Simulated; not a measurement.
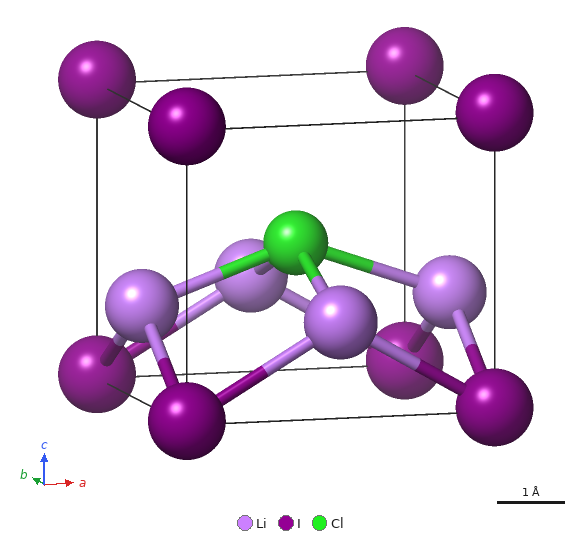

A ball-and-stick rendering, viewed slightly off an axis. The edges of the conventional unit cell are marked. Cell: a = 4.79 Å, b = 4.79 Å, c = 4.46 Å, α = 90.00°, β = 90.00°, γ = 90.00°.

What is drawn is a generated cell, made by putting these elements into a known structure type (the compound may or may not exist in this form); it hasn't been relaxed. It was the input of a calculation with the program.

**What can be read from this drawing?**

The formula is Li₂ICl. The lattice is primitive tetragonal and the space group P4mm (No. 99). With Z = 1, the cell contains 2 Li, 1 I, 1 Cl. Li is surrounded by two I and two Cl (about 2.8 Å to I, 2.5 Å to Cl). Each I atom has four Li at about 2.8 Å around it. Each Cl atom is coordinated by four Li at about 2.5 Å. The bonds build Li2ICl layers parallel to (001).

All computed values are from the program, DFT, PAW plane waves, r2SCAN. Settings: wavefunction cutoff 500 eV, k-points about 0.23 Å⁻¹ apart, Fermi-Dirac smearing of 0.1 eV, no spin polarisation.

**Metal or not?**

An insulator at this level, with a gap of 5.18 eV on the k-mesh.

**Give the Bader charge of each element.**

Li +0.91 e; I -0.88 e; Cl -0.94 e.

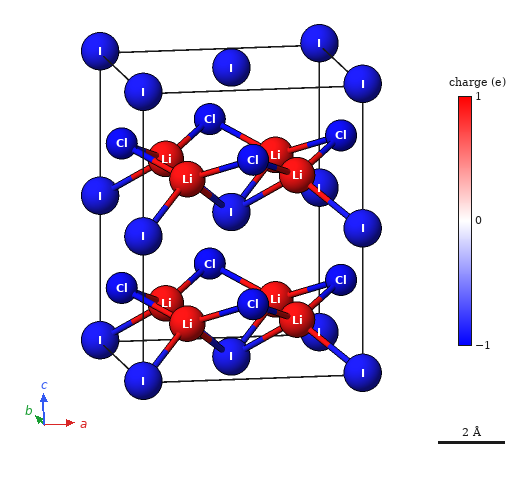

The atoms coloured by those charges. The run's cell of 16 atoms is drawn, so axes and origin can differ from the first picture.

**Are forces and stress small enough to call this relaxed?**

No. The largest force is 0.30 eV/Å, on Cl. The pressure is -0.8 GPa. The stress isn't hydrostatic: its largest component is 1.2 GPa.

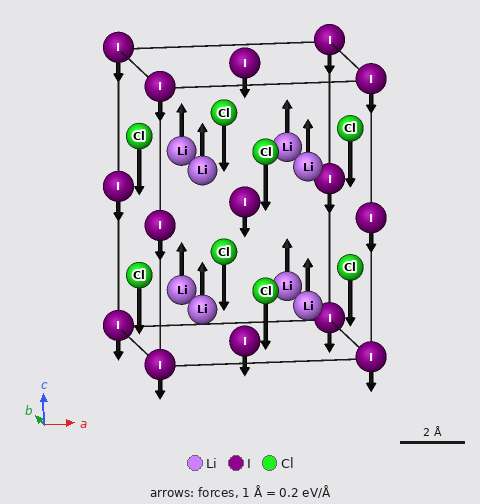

The forces as arrows. The run's cell of 16 atoms is drawn, so axes and origin can differ from the first picture.

The run behind this (16 atoms in its input) took 1.9 min (wall time) on one thread (processor not recorded). The program was a development build.
